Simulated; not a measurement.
Single-point calculation of BiAuO3

- system: BiAuO3 (Pm-3m, 5 atoms in the cell)
- method: DFT LDA, scalar-relativistic, plane waves, PAW, no spin polarisation

Figures and captions count atoms from 1; the log counts them from 0 in places.

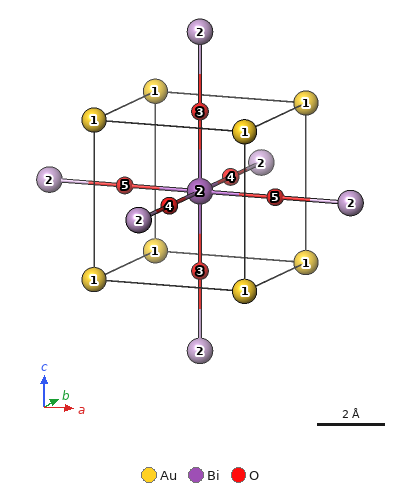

The structure as given in the input (ball-and-stick view of the cell of the calculation, seen slightly off an axis; neighbours outside the cell are drawn fainter; atoms are numbered from 1 in the order of the input).

Input file:
```yaml
crystal:
  lattice:
    - [4.86, 0.0, 0.0]
    - [0.0, 4.86, 0.0]
    - [0.0, 0.0, 4.86]
  atoms:
    - { symbol: Au, position: [0.0, 0.0, 0.0] }
    - { symbol: Bi, position: [0.5, 0.5, 0.5] }
    - { symbol: O, position: [0.5, 0.5, 0.0] }
    - { symbol: O, position: [0.5, 0.0, 0.5] }
    - { symbol: O, position: [0.0, 0.5, 0.5] }
basis:
  ecutwfc: 420
kpoints:
  mp_grid: { grid: [4, 4, 4] }
hamiltonian:
  xc: lda
scf:
  occupations: { method: gaussian, width: 0.05 }
output:
  forces: true
  stress: true
  eigenvalues: true
```

Launch command:
```bash
dft run input.yaml --threads 1 --pin off --max-ram 1228MiB --backend cpu --events-out ev --progress --plain --runs-dir out
```

What the program printed:
```
Engine: dft, aarch64-unknown-linux-gnu
Pseudopotentials: kind: paw
Pseudopotential: Au, paw, valence charge 19, recommended cutoff 420 eV (normal), Au.paw
Pseudopotential: Bi, paw, valence charge 15, recommended cutoff 420 eV (normal), Bi.paw
Pseudopotential: O, paw, valence charge 6, recommended cutoff 420 eV (normal), O.paw
Functional definition: SPW92
  exchange = slater_x
  correlation = pw_c
Crystal: 5 atoms, lattice volume = 114.791 Å³
Basis set: ecut = 420 eV, 2205 PW (Γ)
Bands: 32, of which v1, the nominal top of the filled ones, is band 26 counted from 1 (25 counted from 0)
Symmetry: 48 space group operations
Space group: Pm-3m (ITA 221), of the structure as read, at distance tolerance 4.9e-5 Å
k-points: 10 of 64
Non-local potential: Au, projectors of the file, l = 0: 3, l = 1: 2, l = 2: 2, l = 3: 1
Non-local potential: Bi, projectors of the file, l = 0: 2, l = 1: 2, l = 2: 2, l = 3: 2
Non-local potential: O, projectors of the file, l = 0: 2, l = 1: 2, l = 2: 1
PAW form: soft (Blöchl's): semilocal exchange-correlation on the pseudo side does not see the compensation charge
PAW frozen core: Au, regenerated for the run's functional, and the local potential with it (the file was generated under x = pbe(κ = 0.804, μ = 0.2195149727645171), c = pbe(β = 0.06672455060314922))
PAW frozen core: Bi, regenerated for the run's functional, and the local potential with it (the file was generated under x = pbe(κ = 0.804, μ = 0.2195149727645171), c = pbe(β = 0.06672455060314922))
PAW frozen core: O, regenerated for the run's functional, and the local potential with it (the file was generated under x = pbe(κ = 0.804, μ = 0.2195149727645171), c = pbe(β = 0.06672455060314922))
PAW one-centre angular grid: Au, 590 points (default); XC on 64 Gauss nodes
PAW one-centre angular grid: Bi, 590 points (default); XC on 64 Gauss nodes
PAW one-centre angular grid: O, 110 points (default); XC on 64 Gauss nodes
Initial density: superposition of atomic densities (neutral atoms: chi_scale 0, normalization atom), corrected by the library's trained network
Initial wavefunctions: pseudopotential atomic-orbital guess
Functional: x = slater, c = lda
SCF iter   1: F=—  HF=-26604.518277 eV  |F-HF|=—  |Δ(HF+E_count)|=         —  Δρ=1.89e-2  dr2=4.88e-1  ethr=1.77e-3  ⟨swp⟩=6.9  Hψ=1322  notcnv=0
preconditioner: auto → LDOS  [metal: Δε(μ)=0.007 eV  Ē_g=12.226 eV  σ=0.050 eV  W_gap=0.07  n_scr=26 (ndim 8)  ℏωp=23.0 eV  f_vac=0.065  D(μ)=17.83/eV (n_scr^D=256)  β→1.0]
SCF iter   2: F=—  HF=-26604.457104 eV  |F-HF|=—  |Δ(HF+E_count)|=   6.12e-2  Δρ=9.76e-3  dr2=9.07e-2  ethr=9.39e-4  ⟨swp⟩=2.8  Hψ=586  notcnv=0  defer=10
SCF iter   3: F=—  HF=-26604.450267 eV  |F-HF|=—  |Δ(HF+E_count)|=   6.84e-3  Δρ=5.96e-3  dr2=6.93e-2  ethr=1.74e-4  ⟨swp⟩=2.9  Hψ=603  notcnv=0  defer=10
SCF iter   4: F=—  HF=-26604.442619 eV  |F-HF|=—  |Δ(HF+E_count)|=   7.65e-3  Δρ=2.65e-3  dr2=1.77e-2  ethr=1.33e-4  ⟨swp⟩=2.0  Hψ=361  notcnv=0  defer=10
SCF iter   5: F=—  HF=-26604.440543 eV  |F-HF|=—  |Δ(HF+E_count)|=   2.08e-3  Δρ=1.31e-3  dr2=5.65e-3  ethr=3.40e-5  ⟨swp⟩=1.0  Hψ=310  notcnv=0  defer=10
SCF iter   6: F=—  HF=-26604.439419 eV  |F-HF|=—  |Δ(HF+E_count)|=   1.12e-3  Δρ=3.85e-4  dr2=2.09e-4  ethr=1.09e-5  ⟨swp⟩=2.0  Hψ=365  notcnv=0  defer=10
SCF iter   7: F=—  HF=-26604.439396 eV  |F-HF|=—  |Δ(HF+E_count)|=   2.23e-5  Δρ=1.18e-4  dr2=1.31e-5  ethr=4.02e-7  ⟨swp⟩=2.0  Hψ=491  notcnv=0  defer=10
SCF iter   8: F=—  HF=-26604.439383 eV  |F-HF|=—  |Δ(HF+E_count)|=   1.39e-5  Δρ=1.58e-5  dr2=2.00e-7  ethr=2.52e-8  ⟨swp⟩=2.2  Hψ=533  notcnv=0  defer=10
SCF iter   9: F=-26604.439383 eV  HF=-26604.439383 eV  |F-HF|=2.15e-10  |Δ(HF+E_count)|=   4.87e-8  Δρ=3.73e-6  dr2=1.02e-8  ethr=1.92e-10  ⟨swp⟩=10.0  Hψ=1367  notcnv=0
SCF 1 converged in 9 iterations: F = -26604.439383 eV  dr2 = 1.02e-8
  greatest PAW one-centre occupation: 1.002 electrons in one spin orbital (limit 2), on the Au atom at site 0 (counted from 0), in its partial waves of l = 0
```

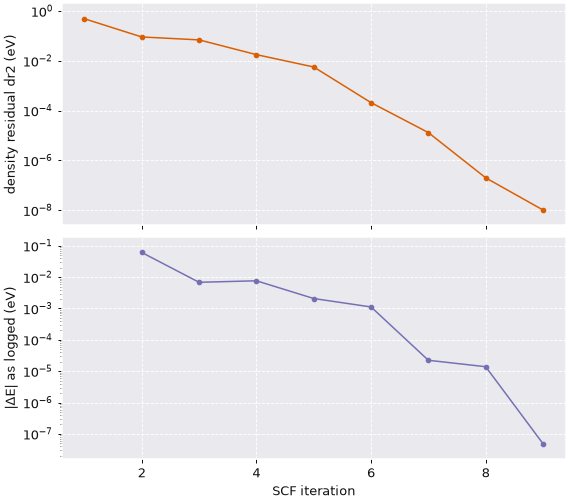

Convergence of the self-consistent field: density residual dr2 and size of the energy change against the SCF iteration. The residual falls at every step.

```
SCF converged after 9 iterations
Free energy (F): -26604.439383 eV
Harris-Foulkes:  -26604.439383 eV  (|F-HF|=2.15e-10)
Internal energy: -26604.413584 eV  (E = F + TS)
E sigma→0 (E₀):  -26604.426484 eV
Entropy (-TS):   -0.025798 eV (-5.160 meV/atom)
Fermi energy:    3.206410 eV
--- Per-component energies (eV) ---
  E_band       = -719.691463
  E_kinetic    = 1399.860294
  E_local      = -5655.382941  (includes V_loc(G=0)·N_el)
  E_nonlocal   = 805.396891
  E_hartree    = 2088.269936
  E_xc         = -577.153064
  E_vxc        = -676.412851  (∫ρ·V_xc dr)
  E_paw        = -20218.536727  (= ΣΔE_a)
  E_vpaw       = -769.699019  (= ΣTr[D̂ρ^β])
  E_aug_tail   = 0.007670  (compensation charges beyond the density's cutoff)
  E_ewald      = -4447.684241
  E_core_change = 0.808597  (= ΣΔE_core)
  E_smearing   = -0.025798  (= −TS)
  E_closure    = -0.000000  (closes the sum)
  Σ components = -26604.439383   (vs F -26604.439383, Δ=0.00e0)
--- Forces (eV/Å), atoms counted from 1 ---
  atom   1  Au    -0.00000000    -0.00000000     0.00000000
  atom   2  Bi     0.00000000     0.00000000     0.00000000
  atom   3  O      0.00000000    -0.00000000     0.00000000
  atom   4  O     -0.00000000    -0.00000000     0.00000000
  atom   5  O      0.00000000    -0.00000000     0.00000000
  max |Σ_I F_I| component: 2.09e-29 eV/Å
--- Stress (GPa, compression-positive) ---
      -18.999872      -0.000000       0.000000
        0.000000     -18.999872       0.000000
        0.000000       0.000000     -18.999872
  P = ⅓ Tr σ = -18.9999 GPa (-189.999 kbar)
--- Band table (eV; the first three rows and the last of 10) ---
  k-point 0: bands = ["-99.4291", "-50.8084", "-50.8084", "-50.8084", "-18.7291", "-18.7291", "-18.6310", "-18.6310", "-18.6310", "-12.7468", "-11.6119", "-11.6119", "-4.0784", "-0.3045", "-0.3045", "-0.3045", "2.1341", "2.1341", "2.2064", "2.2064", "2.2064", "2.7068", "2.7068", "2.7068", "2.8645", "2.8645", "2.8645", "3.3480", "10.1367", "10.1367", "10.1367", "12.4259"]
  k-point 1: bands = ["-99.4291", "-50.8084", "-50.8084", "-50.8084", "-18.7291", "-18.7085", "-18.6318", "-18.6318", "-18.6310", "-12.6284", "-11.7771", "-11.6103", "-4.6586", "-0.2552", "-0.2552", "0.8139", "1.9757", "2.0728", "2.0728", "2.1778", "2.2088", "2.4368", "2.7058", "2.7058", "3.0012", "3.0012", "3.0100", "4.1549", "9.0655", "10.0725", "10.0725", "10.3254"]
  k-point 2: bands = ["-99.4291", "-50.8084", "-50.8084", "-50.8084", "-18.7290", "-18.6877", "-18.6327", "-18.6327", "-18.6309", "-12.4229", "-12.0312", "-11.6087", "-5.0674", "-0.2046", "-0.2046", "1.3388", "1.8540", "1.9864", "1.9864", "2.2113", "2.2409", "2.6597", "2.6597", "3.1201", "3.1357", "3.1357", "3.1564", "4.8468", "7.8447", "8.7734", "10.0018", "10.0018"]
  k-point 9: bands = ["-99.4291", "-50.8084", "-50.8084", "-50.8084", "-18.6657", "-18.6657", "-18.6344", "-18.6344", "-18.6344", "-12.0213", "-12.0213", "-12.0213", "-6.8188", "1.9035", "1.9035", "1.9035", "2.1446", "2.1446", "2.1547", "2.1547", "2.1547", "2.2820", "2.2820", "3.2779", "3.2779", "3.2779", "4.1132", "4.8580", "6.6412", "6.6412", "6.6412", "10.3790"]
```

Key numbers:

| quantity | value |
| --- | --- |
| outcome | converged |
| space group (tolerance 0.01 Å) | Pm-3m (221) |
| electrons treated | 52 |
| free energy | −26604.4394 eV |
| Fermi energy | 3.206 eV |
| gap on the k-point mesh | none (metallic) |
| pressure | −19.00 GPa |
| largest force (length of the vector) | under 0.001 eV/Å |
| hardware | 1 thread of an Arm (aarch64) CPU, shared host |
| wall time | 5.3 s |
| peak memory | 0.39 GiB |

Remarks:

Spin–orbit coupling is left out, which matters for Au and Bi. The cell is under a tension of 19.0 GPa at this level, so it is not at its equilibrium volume.
